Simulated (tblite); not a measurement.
Geometry relaxation of C$_{5}$H$_{13}$BF$_{2}$Si$_{2}$ (part 1 of 4)

The run: geometry relaxation of C$_{5}$H$_{13}$BF$_{2}$Si$_{2}$, SMILES CB(C)[Si@@]1(F)C[C@@H](F)C[SiH2]1. Method and program: GFN2-xTB geometry optimisation, gas phase (tblite 0.8.0).

It belongs to a series of runs on one base structure; here: H on Si replaced by BMe2.

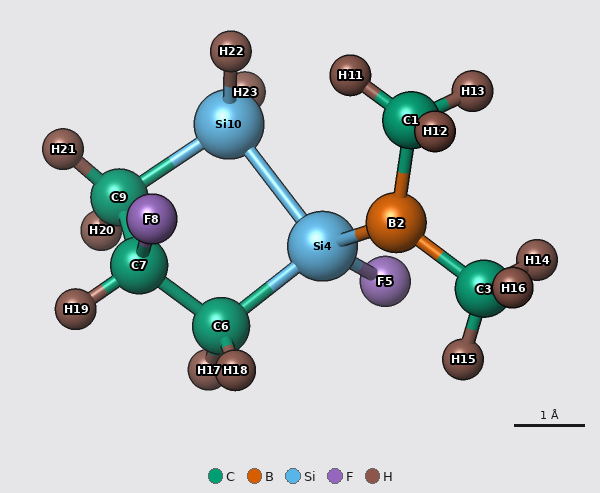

The input geometry (ball-and-stick view, seen at a tilt; atoms are numbered from 1 in the order of the input).

## Input file
```
{"job": {"kind": "relax", "xc": "GFN2-xTB", "basis": "xTB"}, "charge": 0, "multiplicity": 1}
C     -2.125500    -1.127800     1.102000
B     -1.667600     0.078000     0.149400
C     -2.868100     0.817100    -0.561000
Si    -0.034500     0.049100    -0.874500
F     -0.282500    -0.039500    -2.512700
C      1.129500     1.448800    -0.417500
C      2.032500     0.935500     0.669600
F      1.350200     0.674600     1.845100
C      2.769900    -0.286600     0.194200
Si     1.400900    -1.543200    -0.153000
H     -1.304600    -1.618000     1.618100
H     -2.890300    -0.689600     1.801200
H     -2.680400    -1.828600     0.438900
H     -3.244700     0.083900    -1.324200
H     -2.452500     1.698600    -1.091400
H     -3.687600     1.071600     0.148300
H      1.678400     1.771000    -1.323800
H      0.564100     2.293700     0.019300
H      2.796200     1.705200     0.919800
H      3.415800    -0.116700    -0.673000
H      3.369800    -0.711000     1.018000
H      0.943300    -2.196900     1.057600
H      1.783200    -2.442400    -1.221600
```

The first line tells a small driver script what to run in tblite; the rest is the geometry in Å.

Run as:
```bash
OMP_NUM_THREADS=1 python <driver script> task.json out
```

## Output
```
step      E/eV     max force
  0    -856.88045    2.001
  1    -857.11983    1.250
  2    -857.29837    0.706
  3    -857.37422    0.564
  4    -857.42870    0.476
  5    -857.47323    0.436
  6    -857.52052    0.525
  7    -857.56156    0.530
  8    -857.59355    0.392
  9    -857.61840    0.324
 10    -857.63995    0.310
 11    -857.65744    0.308
 12    -857.67159    0.284
 13    -857.68305    0.229
 14    -857.69226    0.236
 15    -857.69969    0.251
 16    -857.70566    0.189
 17    -857.71071    0.150
 18    -857.71499    0.142
 19    -857.71863    0.164
 20    -857.72199    0.177
 21    -857.72508    0.137
 22    -857.72766    0.127
 23    -857.72962    0.079
 24    -857.73112    0.078
 25    -857.73250    0.087
 26    -857.73392    0.109
 27    -857.73530    0.081
 28    -857.73654    0.077
 29    -857.73758    0.059
 30    -857.73847    0.090
 31    -857.73933    0.089
 32    -857.74026    0.067
 33    -857.74131    0.069
 34    -857.74235    0.073
 35    -857.74325    0.071
 36    -857.74412    0.062
 37    -857.74517    0.075
 38    -857.74636    0.083
 39    -857.74739    0.061
 40    -857.74813    0.059
 41    -857.74876    0.061
 42    -857.74953    0.067
 43    -857.75051    0.080
 44    -857.75147    0.072
 45    -857.75224    0.057
 46    -857.75287    0.054
 47    -857.75354    0.058
 48    -857.75429    0.055
 49    -857.75509    0.068
 50    -857.75597    0.086
 51    -857.75712    0.088
 52    -857.75861    0.085
 53    -857.76020    0.087
 54    -857.76159    0.076
 55    -857.76276    0.067
 56    -857.76387    0.074
 57    -857.76505    0.085
 58    -857.76621    0.086
 59    -857.76713    0.065
 60    -857.76765    0.134
 61    -857.76865    0.076
 62    -857.76952    0.049
 63    -857.77020    0.058
 64    -857.77083    0.064
 65    -857.77139    0.057
 66    -857.77186    0.055
 67    -857.77226    0.046
 68    -857.77265    0.046
 69    -857.77302    0.041
 70    -857.77331    0.038
 71    -857.77353    0.029
 72    -857.77375    0.033
 73    -857.77403    0.045
 74    -857.77439    0.042
 75    -857.77473    0.048
 76    -857.77500    0.045
 77    -857.77529    0.061
 78    -857.77567    0.054
 79    -857.77687    0.067
 80    -857.77742    0.056
 81    -857.77818    0.061
 82    -857.77863    0.048
 83    -857.77901    0.048
 84    -857.77942    0.055
 85    -857.77984    0.050
 86    -857.78029    0.047
 87    -857.78073    0.045
 88    -857.78139    0.062
 89    -857.78226    0.083
 90    -857.78330    0.082
 91    -857.78421    0.057
 92    -857.78486    0.047
 93    -857.78536    0.044
 94    -857.78590    0.053
 95    -857.78655    0.059
 96    -857.78718    0.067
 97    -857.78779    0.061
 98    -857.78840    0.055
 99    -857.78934    0.054
100    -857.78993    0.058
101    -857.79078    0.055
102    -857.79126    0.056
103    -857.79170    0.052
104    -857.79227    0.059
105    -857.79310    0.074
106    -857.79412    0.058
107    -857.79463    0.056
108    -857.79515    0.048
109    -857.79571    0.055
110    -857.79645    0.072
111    -857.79709    0.055
112    -857.79758    0.041
113    -857.79786    0.037
114    -857.79820    0.040
115    -857.79867    0.049
116    -857.79914    0.052
117    -857.79954    0.050
118    -857.79990    0.051
119    -857.80027    0.059
120    -857.80064    0.044
121    -857.80098    0.040
122    -857.80129    0.044
123    -857.80162    0.057
124    -857.80198    0.055
125    -857.80236    0.046
126    -857.80262    0.042
127    -857.80283    0.038
128    -857.80303    0.043
129    -857.80327    0.032
130    -857.80353    0.032
131    -857.80381    0.035
132    -857.80410    0.048
133    -857.80439    0.051
134    -857.80464    0.047
135    -857.80489    0.033
136    -857.80513    0.032
137    -857.80550    0.040
138    -857.80579    0.043
139    -857.80628    0.042
140    -857.80669    0.054
141    -857.80712    0.059
142    -857.80758    0.047
143    -857.80800    0.044
144    -857.80832    0.036
145    -857.80854    0.032
146    -857.80882    0.035
147    -857.80915    0.041
148    -857.80956    0.041
149    -857.80993    0.036
150    -857.81024    0.034
151    -857.81056    0.040
152    -857.81099    0.056
153    -857.81152    0.056
154    -857.81202    0.040
155    -857.81235    0.052
156    -857.81247    0.070
157    -857.81273    0.026
158    -857.81287    0.026
159    -857.81298    0.021
160    -857.81308    0.020
161    -857.81318    0.017
162    -857.81326    0.015
163    -857.81334    0.014
164    -857.81341    0.017
165    -857.81348    0.016
166    -857.81356    0.015
167    -857.81362    0.016
168    -857.81367    0.018
169    -857.81373    0.017
170    -857.81378    0.015
171    -857.81383    0.015
172    -857.81389    0.018
173    -857.81396    0.017
174    -857.81405    0.020
175    -857.81416    0.024
176    -857.81431    0.036
177    -857.81451    0.044
178    -857.81482    0.046
179    -857.81521    0.044
180    -857.81563    0.040
181    -857.81591    0.063
182    -857.81628    0.040
183    -857.81652    0.028
184    -857.81680    0.017
185    -857.81686    0.016
186    -857.81695    0.015
187    -857.81699    0.012
188    -857.81704    0.014
189    -857.81707    0.011
190    -857.81710    0.014
191    -857.81713    0.013
192    -857.81717    0.015
193    -857.81720    0.016
194    -857.81723    0.015
195    -857.81726    0.014
196    -857.81729    0.011
197    -857.81734    0.013
198    -857.81738    0.014
199    -857.81743    0.014
200    -857.81749    0.015
201    -857.81754    0.012
202    -857.81760    0.014
203    -857.81765    0.016
204    -857.81770    0.016
205    -857.81776    0.018
206    -857.81781    0.016
207    -857.81785    0.013
208    -857.81790    0.016
209    -857.81794    0.017
210    -857.81799    0.018
211    -857.81803    0.013
212    -857.81806    0.010
213    -857.81808    0.012
214    -857.81811    0.012
215    -857.81813    0.012
216    -857.81815    0.014
217    -857.81817    0.015
218    -857.81819    0.013
219    -857.81823    0.013
220    -857.81825    0.013
221    -857.81828    0.010
222    -857.81831    0.009
```

## Trajectory as extended XYZ (Å, eV, eV/Å), 36 of the 223 frames kept, from step=0 to step=222
```
23
Properties=species:S:1:pos:R:3:forces:R:3 step=0 energy=-856.88045
C    -2.1255   -1.1278    1.1020   -0.6500   1.2840  -0.1480
B    -1.6676    0.0780    0.1494   -1.0780  -1.1280  -0.5770
C    -2.8681    0.8171   -0.5610    0.0940   0.1390   0.0760
Si   -0.0345    0.0491   -0.8745   -0.6460  -0.5720  -0.0510
F    -0.2825   -0.0395   -2.5127    0.0710   0.2710   0.3770
C     1.1295    1.4488   -0.4175   -0.4780   1.1360  -0.1500
C     2.0325    0.9355    0.6696    1.7180   0.9300  -0.4320
F     1.3502    0.6746    1.8451   -0.1190  -0.0560  -0.3340
C     2.7699   -0.2866    0.1942    0.2950  -1.3670   0.7180
Si    1.4009   -1.5432   -0.1530   -0.0910  -0.5410  -0.6580
H    -1.3046   -1.6180    1.6181   -0.4600  -0.1100   0.0890
H    -2.8903   -0.6896    1.8012    0.7950  -0.8820  -0.2790
H    -2.6804   -1.8286    0.4389    0.5220   0.2650   0.6550
H    -3.2447    0.0839   -1.3242    0.1640   0.8880   0.6260
H    -2.4525    1.6986   -1.0914   -0.9630  -0.3460   0.2200
H    -3.6876    1.0716    0.1483    0.4190   0.0320  -0.9040
H     1.6784    1.7710   -1.3238   -0.0330   0.0800   0.8140
H     0.5641    2.2937    0.0193    0.3680  -0.0500  -0.5060
H     2.7962    1.7052    0.9198   -0.3550   0.0220   0.2400
H     3.4158   -0.1167   -0.6730   -0.2070   0.2440   0.3790
H     3.3698   -0.7110    1.0180    0.1630   0.4760  -0.3280
H     0.9433   -2.1969    1.0576    0.1730  -0.2540   0.1750
H     1.7832   -2.4424   -1.2216    0.2980  -0.4610  -0.0020
23
Properties=species:S:1:pos:R:3:forces:R:3 step=6 energy=-857.52052
C    -2.1461   -1.0880    1.1157   -0.2520  -0.0190   0.0180
B    -1.7557   -0.0227    0.0389   -0.2310   0.2250   0.3640
C    -2.8897    0.8525   -0.5612   -0.2930   0.0490  -0.2120
Si   -0.0500    0.0082   -0.8479    0.0540  -0.0370  -0.0970
F    -0.2755    0.0191   -2.4811    0.0550   0.1430  -0.0070
C     1.1196    1.4676   -0.4133    0.0800   0.3620  -0.1280
C     2.0932    0.9574    0.6365    0.1710   0.1590   0.0570
F     1.3573    0.6887    1.7754   -0.2440  -0.0340   0.4640
C     2.7774   -0.3404    0.2284    0.1890  -0.0670   0.0730
Si    1.4071   -1.6213   -0.2051    0.4090   0.0340  -0.0460
H    -1.3508   -1.6071    1.6325    0.2120   0.0840   0.0610
H    -2.8765   -0.7612    1.8583    0.0770  -0.0070  -0.1110
H    -2.6476   -1.8404    0.5055   -0.1410  -0.2170   0.0840
H    -3.2771    0.1642   -1.3188   -0.2180   0.1540  -0.1390
H    -2.5648    1.7388   -1.1013   -0.0620   0.0270   0.0620
H    -3.7213    1.1119    0.0883   -0.0140   0.0140  -0.0020
H     1.6914    1.8148   -1.2725   -0.0030  -0.0640  -0.0950
H     0.5908    2.3485   -0.0232    0.1160  -0.2510  -0.0110
H     2.8135    1.7438    0.9513   -0.1350  -0.2680  -0.1890
H     3.4024   -0.1165   -0.6308    0.1030  -0.0710  -0.1280
H     3.4433   -0.6752    1.0330   -0.1600   0.0990  -0.1380
H     0.9944   -2.2514    1.0535    0.1510  -0.2030  -0.0960
H     1.8599   -2.5643   -1.2333    0.1370  -0.1110   0.2150
23
Properties=species:S:1:pos:R:3:forces:R:3 step=13 energy=-857.68305
C    -2.1842   -1.0955    1.1117   -0.0830   0.0030   0.0870
B    -1.8302    0.0012    0.0407   -0.0240  -0.1460  -0.1750
C    -2.9703    0.8701   -0.5943   -0.1390   0.0840  -0.0620
Si   -0.0654   -0.0045   -0.8149    0.1220   0.0460  -0.0490
F    -0.2496    0.1093   -2.4564   -0.0150  -0.0070   0.0710
C     1.1396    1.4613   -0.4260   -0.0140   0.0440   0.0470
C     2.0996    0.9497    0.6363    0.1060   0.0870  -0.0010
F     1.3500    0.7059    1.7890    0.0210  -0.1010   0.0080
C     2.8086   -0.3374    0.2293    0.0160  -0.0120   0.0230
Si    1.4811   -1.6405   -0.2334   -0.1090   0.0150  -0.0110
H    -1.3342   -1.5327    1.6237    0.1670   0.0260   0.0040
H    -2.8896   -0.7867    1.8774   -0.1000   0.1550   0.0160
H    -2.6775   -1.9198    0.5932    0.0060  -0.0070  -0.0870
H    -3.4072    0.2626   -1.3896   -0.0290  -0.0530  -0.0160
H    -2.6387    1.7784   -1.0880    0.1230   0.0800  -0.0020
H    -3.7881    1.1409    0.0643   -0.1040  -0.0510   0.1410
H     1.7127    1.8059   -1.2906   -0.1040  -0.1770   0.0380
H     0.6204    2.3375   -0.0276    0.0260  -0.0750  -0.0230
H     2.8241    1.7192    0.9424    0.0080   0.0220  -0.0480
H     3.4363   -0.1229   -0.6349    0.0360   0.0650   0.0270
H     3.4695   -0.6433    1.0413   -0.0460  -0.0580  -0.0470
H     1.1047   -2.3611    0.9881    0.0330  -0.0530   0.0450
H     1.9836   -2.6706   -1.1525    0.1040   0.1120   0.0150
23
Properties=species:S:1:pos:R:3:forces:R:3 step=19 energy=-857.71863
C    -2.1992   -1.0860    1.1106    0.0110   0.0200  -0.0510
B    -1.8731   -0.0245   -0.0018    0.1560   0.0460  -0.0230
C    -3.0090    0.8763   -0.6053    0.0310  -0.0550   0.0160
Si   -0.0763   -0.0067   -0.8042   -0.0190  -0.0560  -0.0170
F    -0.2456    0.1308   -2.4439    0.0050  -0.0230   0.0040
C     1.1402    1.4472   -0.4108   -0.0950  -0.0890  -0.0150
C     2.1164    0.9483    0.6415   -0.0750  -0.0150  -0.0150
F     1.3719    0.6816    1.7959    0.1000   0.0240   0.0080
C     2.8173   -0.3358    0.2224    0.0180   0.0470   0.0260
Si    1.4830   -1.6367   -0.2301   -0.0140  -0.0090   0.0210
H    -1.3167   -1.4819    1.6106   -0.0770   0.0370   0.0410
H    -2.9066   -0.7485    1.8649    0.0030   0.0040   0.0050
H    -2.6763   -1.9323    0.6102   -0.0010  -0.0220   0.0370
H    -3.4583    0.2921   -1.4109   -0.0410   0.0430  -0.0530
H    -2.6384    1.7899   -1.0663   -0.0860   0.0120   0.0170
H    -3.8146    1.1264    0.0807   -0.0140   0.0230   0.0000
H     1.6929    1.7445   -1.3023   -0.0290  -0.0040   0.0430
H     0.6269    2.3281   -0.0255    0.0360   0.0360  -0.0240
H     2.8363    1.7278    0.9324   -0.0290  -0.0280   0.0350
H     3.4588   -0.1038   -0.6269    0.0020  -0.0290  -0.0100
H     3.4619   -0.6631    1.0344    0.0590  -0.0440   0.0400
H     1.1468   -2.4031    0.9799   -0.0020   0.0400   0.0200
H     2.0569   -2.6435   -1.1265    0.0610   0.0420  -0.1060
23
Properties=species:S:1:pos:R:3:forces:R:3 step=25 energy=-857.73250
C    -2.2058   -1.0745    1.1044    0.0160   0.0140   0.0120
B    -1.8747   -0.0266   -0.0219   -0.0560  -0.0160  -0.0040
C    -3.0246    0.8733   -0.6121    0.0260   0.0080   0.0140
Si   -0.0767   -0.0292   -0.8104   -0.0790   0.0040   0.0360
F    -0.2421    0.1270   -2.4464    0.0250  -0.0360  -0.0420
C     1.1246    1.4271   -0.4002    0.0510  -0.0300   0.0100
C     2.1162    0.9408    0.6455   -0.0020  -0.0330   0.0460
F     1.4037    0.6736    1.8178   -0.0230   0.0000   0.0020
C     2.8267   -0.3384    0.2271   -0.0090   0.0040  -0.0040
Si    1.4970   -1.6427   -0.2292    0.0250  -0.0040  -0.0120
H    -1.3273   -1.4495    1.6261   -0.0270   0.0100   0.0140
H    -2.9151   -0.7229    1.8508   -0.0350   0.0090  -0.0230
H    -2.6741   -1.9403    0.6276    0.0180   0.0380   0.0300
H    -3.4895    0.3197   -1.4318    0.0160   0.0110   0.0220
H    -2.6670    1.8022   -1.0517   -0.0120   0.0170  -0.0090
H    -3.8217    1.1155    0.0891    0.0100  -0.0420  -0.0080
H     1.6724    1.7102   -1.2970    0.0580   0.0060  -0.0330
H     0.6342    2.3283   -0.0335   -0.0640  -0.0350   0.0370
H     2.8283    1.7274    0.9297    0.0380   0.0330  -0.0200
H     3.4680   -0.1069   -0.6230   -0.0060  -0.0120   0.0070
H     3.4720   -0.6769    1.0365    0.0170   0.0450   0.0160
H     1.1633   -2.4061    0.9850    0.0130   0.0140  -0.0490
H     2.1076   -2.6041   -1.1535    0.0000  -0.0040  -0.0440
23
Properties=species:S:1:pos:R:3:forces:R:3 step=32 energy=-857.74026
C    -2.2164   -1.0562    1.1107   -0.0060  -0.0040   0.0100
B    -1.8831   -0.0294   -0.0341   -0.0200   0.0140   0.0300
C    -3.0329    0.8767   -0.6136   -0.0060  -0.0040   0.0010
Si   -0.0827   -0.0451   -0.8146    0.0450  -0.0380   0.0050
F    -0.2241    0.0986   -2.4543    0.0030  -0.0180  -0.0320
C     1.1228    1.4064   -0.3967    0.0330   0.0150   0.0390
C     2.1173    0.9366    0.6536    0.0350  -0.0460  -0.0050
F     1.4139    0.6724    1.8314   -0.0040   0.0230  -0.0250
C     2.8355   -0.3377    0.2370   -0.0040  -0.0560  -0.0360
Si    1.5142   -1.6422   -0.2463    0.0280  -0.0370   0.0080
H    -1.3441   -1.4171    1.6516   -0.0060   0.0370   0.0210
H    -2.9430   -0.6984    1.8376   -0.0100   0.0130  -0.0120
H    -2.6683   -1.9365    0.6470   -0.0020   0.0080  -0.0060
H    -3.4985    0.3362   -1.4410    0.0170  -0.0140  -0.0010
H    -2.6890    1.8173   -1.0407    0.0110  -0.0100   0.0250
H    -3.8294    1.0939    0.0961   -0.0010   0.0030  -0.0130
H     1.6815    1.6916   -1.2883   -0.0360   0.0340   0.0080
H     0.6157    2.2958   -0.0252   -0.0170   0.0370  -0.0170
H     2.8324    1.7286    0.9213   -0.0380   0.0150   0.0090
H     3.4719   -0.1094   -0.6173    0.0220   0.0430   0.0230
H     3.4870   -0.6657    1.0468   -0.0280   0.0030  -0.0150
H     1.1806   -2.4101    0.9623    0.0110  -0.0410  -0.0360
H     2.1340   -2.5794   -1.1944   -0.0270   0.0210   0.0180
```

Cost: the GFN2-xTB geometry optimisation behind this (23 atoms in its input) needed 2.5 s (wall time) on one thread of Arm Neoverse V1, with a peak memory of 0.18 GiB. The host was shared with other jobs.
